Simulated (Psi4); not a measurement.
Excited-state calculation of C₅H₆

C₅H₆, SMILES C1=CCC=C1, computed with CIS/6-31G, RHF (Psi4 1.11).

The geometry comes from this level: PBE0-D4/def2-TZVP.

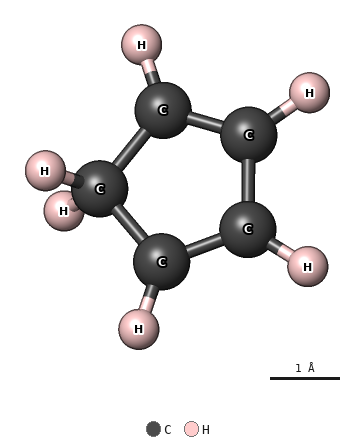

Figure 1. The structure (ball-and-stick view, seen at a tilt).

### Input (calc.dat)
```python
memory 1.6 GB

molecule geom {
  0 1
  C     -2.25047484     0.82316470    -0.47847865
  C     -1.37572062     0.02910178     1.76576009
  C      1.31524938    -0.76496114     1.47738788
  C      1.84418373    -0.30613563    -1.25477815
  C     -0.24453056     0.61491688    -2.35988998
  H     -4.13755535     1.51310371    -0.86152614
  H     -2.40996773    -0.04459754     3.52641792
  H      1.59776344    -2.75314199     1.99933024
  H      2.58155486     0.32711159     2.70608781
  H      3.64263608    -0.67501017    -2.15164217
  H     -0.43955030     1.12911136    -4.33011844
  units au
  symmetry c1
}

set basis 6-31G
set reference rhf
set puream true
set scf_type pk
set save_jk true

from psi4.driver.procrouting.response.scf_response import tdscf_excitations
E, wfn = energy('hf', return_wfn=True)
states = tdscf_excitations(wfn, states=4, tda=True)
print_variables()
```

Launch command:
```bash
psi4 calc.dat calc.out -n 1
```

### What the program printed
```
Psi4 1.11 release

   => Loading Basis Set <=

    Name: 6-31G
    Role: ORBITAL
    Keyword: BASIS

         ---------------------------------------------------------
                                   SCF
                              RHF Reference
                        1 Threads,   1525 MiB Core
         ---------------------------------------------------------

  ==> Geometry <==

    Molecular point group: c1
    Full point group: C1

    Geometry (in Bohr), charge = 0, multiplicity = 1:

       Center              X                  Y                   Z               Mass
    ------------   -----------------  -----------------  -----------------  -----------------
         C           -2.133980423123     0.758881993137    -0.337601841208    12.000000000000
         C           -1.259226203123    -0.035180926863     1.906636898792    12.000000000000
         C            1.431743796877    -0.829243846863     1.618264688792    12.000000000000
         C            1.960678146877    -0.370418336863    -1.113901341208    12.000000000000
         C           -0.128036143123     0.550634173137    -2.219013171208    12.000000000000
         H           -4.021060933123     1.448821003137    -0.720649331208     1.007825032230
         H           -2.293473313123    -0.108880246863     3.667294728792     1.007825032230
         H            1.714257856877    -2.817424696863     2.140207048792     1.007825032230
         H            2.698049276877     0.262828883137     2.846964618792     1.007825032230
         H            3.759130496877    -0.739292876863    -2.010765361208     1.007825032230
         H           -0.323055883123     1.064828653137    -4.189241631208     1.007825032230

  Running in c1 symmetry.

  Rotational constants: A =      0.28529  B =      0.27778  C =      0.14447 [cm^-1]
  Rotational constants: A =   8552.69299  B =   8327.53412  C =   4331.10423 [MHz]
  Nuclear repulsion =  157.413912428187189

  Charge       = 0
  Multiplicity = 1
  Electrons    = 36
  Nalpha       = 18
  Nbeta        = 18

  ==> Algorithm <==

  SCF Algorithm Type is PK.
  DIIS enabled.
  MOM disabled.
  Fractional occupation disabled.
  Guess Type is SAD.
  Energy threshold   = 1.00e-06
  Density threshold  = 1.00e-06
  Integral threshold = 1.00e-12

  ==> Primary Basis <==

  Basis Set: 6-31G
    Blend: 6-31G
    Number of shells: 37
    Number of basis functions: 57
    Number of Cartesian functions: 57
    Spherical Harmonics?: true
    Max angular momentum: 1

  ==> Integral Setup <==

  Using in-core PK algorithm.
   Calculation information:
      Number of atoms:                  11
      Number of AO shells:              37
      Number of primitives:             94
      Number of atomic orbitals:        57
      Number of basis functions:        57

      Integral cutoff                 1.00e-12
      Number of threads:                 1

  Performing in-core PK
  Using 2734062 doubles for integral storage.
  We computed 240461 shell quartets total.
  Whereas there are 247456 unique shell quartets.

  ==> DiskJK: Disk-Based J/K Matrices <==

    J tasked:                  Yes
    K tasked:                  Yes
    wK tasked:                  No
    Memory [MiB]:             1144
    Schwarz Cutoff:          1E-12

  Minimum eigenvalue in the overlap matrix is 1.9976120770E-03.
  Reciprocal condition number of the overlap matrix is 3.4966378049E-04.
    Using symmetric orthogonalization.

  ==> Pre-Iterations <==

  SCF Guess: Superposition of Atomic Densities via on-the-fly atomic UHF (no occupation information).

   -------------------------
    Irrep   Nso     Nmo
   -------------------------
     A         57      57
   -------------------------
    Total      57      57
   -------------------------

  ==> Iterations <==

                        Total Energy        Delta E     RMS |[F,P]|

   @RHF iter SAD:  -192.23881441983971   -1.92239e+02   0.00000e+00
   @RHF iter   1:  -192.63578392491564   -3.96970e-01   5.80219e-03 ADIIS/DIIS
   @RHF iter   2:  -192.70749032889441   -7.17064e-02   2.18952e-03 ADIIS/DIIS
   @RHF iter   3:  -192.71705153697636   -9.56121e-03   4.62703e-04 ADIIS/DIIS
   @RHF iter   4:  -192.71792251506417   -8.70978e-04   1.40709e-04 ADIIS/DIIS
   @RHF iter   5:  -192.71797716945571   -5.46544e-05   4.84925e-05 DIIS
   @RHF iter   6:  -192.71798930935597   -1.21399e-05   9.72499e-06 DIIS
   @RHF iter   7:  -192.71798988061107   -5.71255e-07   2.72438e-06 DIIS
   @RHF iter   8:  -192.71798991407852   -3.34674e-08   5.64811e-07 DIIS
  Energy and wave function converged.

  ==> Post-Iterations <==

    Orbital Energies [Eh]
    ---------------------

    Doubly Occupied:

       1A    -11.228637     2A    -11.227660     3A    -11.227292
       4A    -11.225945     5A    -11.225680     6A     -1.159066
       7A     -0.966428     8A     -0.956950     9A     -0.751467
      10A     -0.722194    11A     -0.696627    12A     -0.591841
      13A     -0.558086    14A     -0.523267    15A     -0.504795
      16A     -0.498422    17A     -0.407986    18A     -0.303456

    Virtual:

      19A      0.135740    20A      0.256116    21A      0.261351
      22A      0.289497    23A      0.313705    24A      0.322376
      25A      0.324209    26A      0.327449    27A      0.379892
      28A      0.404029    29A      0.504411    30A      0.524162
      31A      0.646997    32A      0.774702    33A      0.783306
      34A      0.834231    35A      0.841391    36A      0.842532
      37A      0.892552    38A      0.896943    39A      0.908118
      40A      0.937464    41A      0.948442    42A      0.991826
      43A      1.027717    44A      1.126704    45A      1.146863
      46A      1.155367    47A      1.158089    48A      1.200031
      49A      1.216013    50A      1.228138    51A      1.259028
      52A      1.344024    53A      1.426682    54A      1.485292
      55A      1.585119    56A      1.765480    57A      1.787717

    Final Occupation by Irrep:
              A
    DOCC [    18 ]
    NA   [    18 ]
    NB   [    18 ]

  @RHF Final Energy:  -192.71798991407852

   => Energetics <=

    Nuclear Repulsion Energy =            157.4139124281871887
    One-Electron Energy =                -570.7122428129175660
    Two-Electron Energy =                 220.5803404706518620
    Total Energy =                       -192.7179899140785153

Computation Completed

Properties will be evaluated at   0.000000,   0.000000,   0.000000 [a0]

Properties computed using the SCF density matrix

 Multipole Moments:

 ------------------------------------------------------------------------------------
     Multipole            Electronic (a.u.)      Nuclear  (a.u.)        Total (a.u.)
 ------------------------------------------------------------------------------------

 L = 1.  Multiply by 2.5417464519 to convert [e a0] to [Debye]
 Dipole X            :         -0.6535942            0.7609225            0.1073283
 Dipole Y            :          0.3785566           -0.4410809           -0.0625243
 Dipole Z            :         -0.7387399            0.8601215            0.1213815
 Magnitude           :                                                    0.1736725

 ------------------------------------------------------------------------------------

	total time  =          3 seconds =       0.05 minutes

******************************************************************************************
**********                               WARNING                                **********
**********       The names of excited state variables changed between 1.5       **********
**********     and 1.6. For a quick solution, remove the symmetry specifier     **********
**********   from the variable name. For full details, see 'Notes on Psivars'   **********
**********                        in the documentation.                         **********
******************************************************************************************

         ---------------------------------------------------------
                         TDSCF excitation energies
         ---------------------------------------------------------

  ==> Options <==

     Residual threshold  : 1.0000e-04
     Initial guess       : denominators
     Reference           : RHF
     Solver type         : TDA (Davidson)

  ==> Requested Excitations <==

      4 singlet states with A symmetry

  ==> Seeking the lowest 4 singlet states with A symmetry

                         Generalized Davidson Solver

  ==> Options <==

    Max number of iterations        = 60
    Eigenvector tolerance           = 1.0000e-04
    Max number of expansion vectors = 800

  => Iterations <=
                           Max[D[value]]     Max[|R|]   # vectors
  DavidsonSolver iter   1:   3.60449e-01  1.76258e-01     16
  DavidsonSolver iter   2:   2.95746e-02  3.18825e-02     20
  DavidsonSolver iter   3:   1.85574e-03  1.13181e-02     24
  DavidsonSolver iter   4:   2.99036e-04  5.54674e-03     28
  DavidsonSolver iter   5:   5.90035e-05  2.94541e-03     32
  DavidsonSolver iter   6:   8.21388e-06  1.55027e-03     36
  DavidsonSolver iter   7:   8.37321e-07  3.08147e-04     39
  DavidsonSolver iter   8:   4.44534e-08  8.40477e-05     41      Converged

******************************************************************************************
**********                               WARNING                                **********
**********  Length-gauge rotatory strengths are **NOT** gauge-origin invariant  **********
******************************************************************************************

                                    Excitation Energy         Total Energy        Oscillator Strength             Rotatory Strength
     #   Sym: GS->ES (Trans)        au              eV              au          au (length)    au (velocity)    au (length)    au (velocity)
    ---- -------------------- --------------- --------------- --------------- --------------- --------------- --------------- ---------------
     1        A->A (1 A)       0.21810         5.93487        -192.49989       0.1433          0.0009          0.0001         -0.0000
     2        A->A (1 A)       0.32746         8.91052        -192.39053       0.1269          0.0154          0.0005          0.0002
     3        A->A (1 A)       0.33630         9.15114        -192.38169       0.0000          0.0000         -0.0006         -0.0002
     4        A->A (1 A)       0.33997         9.25092        -192.37802       0.0000          0.0000          0.0002          0.0000

Contributing excitations
Only contributions with abs(coeff) > 1.00e-01 will be printed:

Excited State    1 (1 A):   0.21810 au   208.91 nm f = 0.1433
  Sums of squares: Xssq =  1.000000e+00
     17a  ->  21a     0.113017 ( 1.277%)
     18a  ->  19a     0.974026 (94.873%)

Excited State    2 (1 A):   0.32746 au   139.14 nm f = 0.1269
  Sums of squares: Xssq =  1.000000e+00
     17a  ->  19a    -0.860295 (74.011%)
     18a  ->  21a     0.501271 (25.127%)

Excited State    3 (1 A):   0.33630 au   135.49 nm f = 0.0000
  Sums of squares: Xssq =  1.000000e+00
     15a  ->  21a    -0.136733 ( 1.870%)
     16a  ->  19a     0.635994 (40.449%)
     17a  ->  23a    -0.152015 ( 2.311%)
     18a  ->  20a    -0.697242 (48.615%)
     18a  ->  22a    -0.170391 ( 2.903%)

Excited State    4 (1 A):   0.33997 au   134.02 nm f = 0.0000
  Sums of squares: Xssq =  1.000000e+00
     13a  ->  19a     0.113494 ( 1.288%)
     14a  ->  21a     0.145933 ( 2.130%)
     15a  ->  21a     0.123223 ( 1.518%)
     16a  ->  19a    -0.691763 (47.854%)
     17a  ->  23a    -0.136739 ( 1.870%)
     18a  ->  20a    -0.626383 (39.236%)
     18a  ->  22a    -0.173980 ( 3.027%)

******************************************************************************************
**********                               WARNING                                **********
**********       The names of excited state variables changed between 1.5       **********
**********     and 1.6. For a quick solution, remove the symmetry specifier     **********
**********   from the variable name. For full details, see 'Notes on Psivars'   **********
**********                        in the documentation.                         **********
******************************************************************************************

  Variable Map:
  ----------------------------------------------------------------------------
  "CURRENT ENERGY"           =>    -192.717989914079
  "CURRENT REFERENCE ENERGY" =>    -192.717989914079
  "DD SOLVATION ENERGY"      =>       0.000000000000
  "HF KINETIC ENERGY"        =>     192.957709436432
  "HF POTENTIAL ENERGY"      =>    -385.675699350510
  "HF TOTAL ENERGY"          =>    -192.717989914079
  "HF VIRIAL RATIO"          =>       1.998757657711
  "NUCLEAR REPULSION ENERGY" =>     157.413912428187
  "ONE-ELECTRON ENERGY"      =>    -570.712242812918
  "PCM POLARIZATION ENERGY"  =>       0.000000000000
  "PE ENERGY"                =>       0.000000000000
  "SCF ITERATION ENERGY"     =>    -192.717989914079
  "SCF ITERATIONS"           =>       8.000000000000
  "SCF TOTAL ENERGY"         =>    -192.717989914079
  "TWO-ELECTRON ENERGY"      =>     220.580340470652

  Array Variable Map:
  ----------------------------------------------------------------------------
  "CURRENT DIPOLE"           =>       0.107328307549 ... 0.121381540034 1 by 3
  "SCF DIPOLE"               =>       0.107328307549 ... 0.121381540034 1 by 3
  "SCF TOTAL ENERGIES"       =>    -192.238814419840 ... -192.717989914079 1 by 9

    Psi4 run time: 0:00:03.45
```

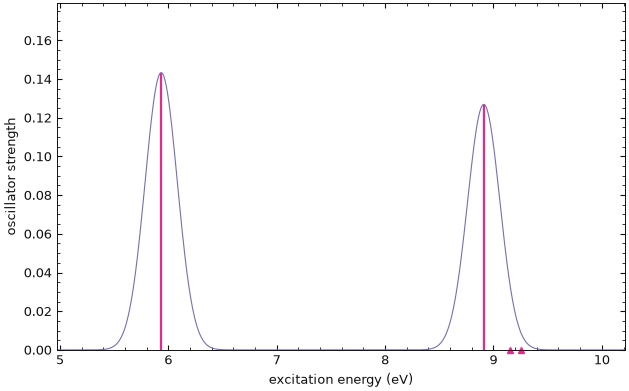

Figure 2. Computed excitations as sticks (degenerate states added up, dark ones marked on the axis), with a Gaussian envelope of 0.35 eV full width at half maximum, scaled to the tallest. Of the 4 states the lowest lies at 5.93 eV (f = 0.143); the strongest line is at 5.93 eV, or 209 nm (f = 0.143).

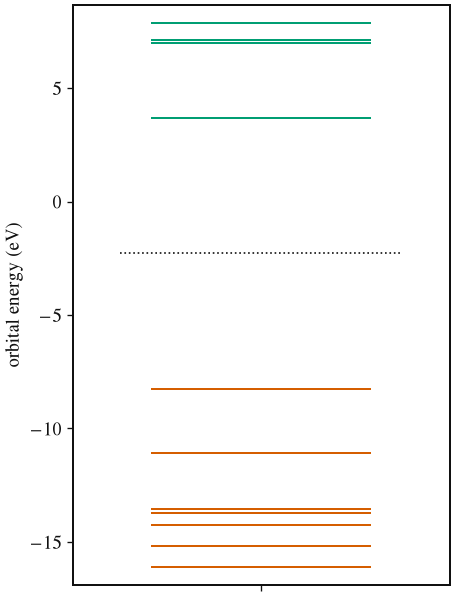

Figure 3. Orbital energies near the frontier (SCF reference); the dotted line parts filled from empty levels, and levels within 0.02 eV of each other stand side by side. Highest filled −8.26 eV, lowest empty 3.69 eV, 11.95 eV apart.

### Results in brief

```tsv
quantity	value
outcome	converged
total energy	−192.717990 hartree
basis functions	57
HOMO of the SCF reference	−8.26 eV
LUMO of the SCF reference	3.69 eV
lowest excitation	5.93 eV
hardware	1 thread of Intel Xeon (Sapphire Rapids), 16 GiB of memory available, shared host
wall time	5.7 s
peak memory	0.21 GiB
```
